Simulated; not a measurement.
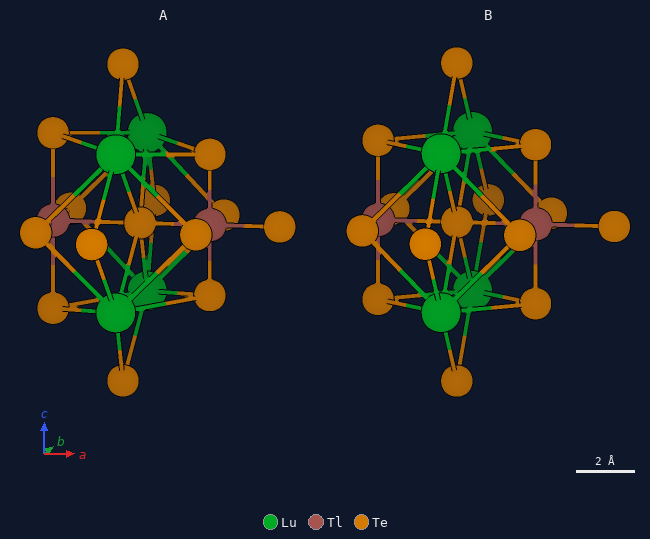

Two geometries of a crystal of LuTlTe₃ (built on the CsInF3-225 type type), drawn at one scale. One is the start of a relaxation, the other its converged end. A ball-and-stick model of the atoms within 5.8 Å of the atom that moves most (axes of the conventional cell (4 times the calculation's cell)), seen slightly off an axis. Lengths and directions refer to the drawn axes.

The calculation used an electronic-structure code, DFT, PBEsol, plane waves, PAW. (plane-wave cutoff 420 eV; k-point mesh 4 × 4 × 4; occupations fermi dirac; smearing width 0.03 eV; no spin polarisation; cell and atoms relaxed; force threshold 0.01 eV/Å; at most 120 steps)

Question: Which one is relaxed?

Answer: Structure B is the relaxed one. After 5 accepted moves (6 points after the start) the energy has fallen by 4.996 eV per cell of the calculation. Largest force component: 6.2 eV/Å at the start, 0.0016 eV/Å at the end. Pressure: 7.63 GPa at the start and −0.01 GPa at the end. At 1 point the geometry stayed and the basis and grid were re-selected for the new cell (energy shift of 1.0 meV per cell of the calculation at most each time). The largest moves relative to the cell, 0.30 Å, are those of Te atoms. Lu and Tl stay in place. The drawn cell changes as follows: a = b = c 11.082 → 11.132 Å (+0.4 %); the volume changes by +1.4 %. Some distances before and after: Te–Te 3.494 → 3.936 Å, Te–Tl 2.471 → 2.783 Å, Te–Tl 3.070 → 2.783 Å, Lu–Te 3.930 → 3.936 Å. Bond angles that change, for instance: Lu–Te–Lu 171.3° → 180.0°, Lu–Te–Tl 85.6° → 90.0°, Lu–Te–Tl 94.4° → 90.0°. The space group (tolerance 0.01 Å) goes from Fm-3m (No. 225) to Pm-3m (No. 221). The run took 29 s on 4 threads of Arm Neoverse V2 (shared host), peak memory 1.2 GiB.
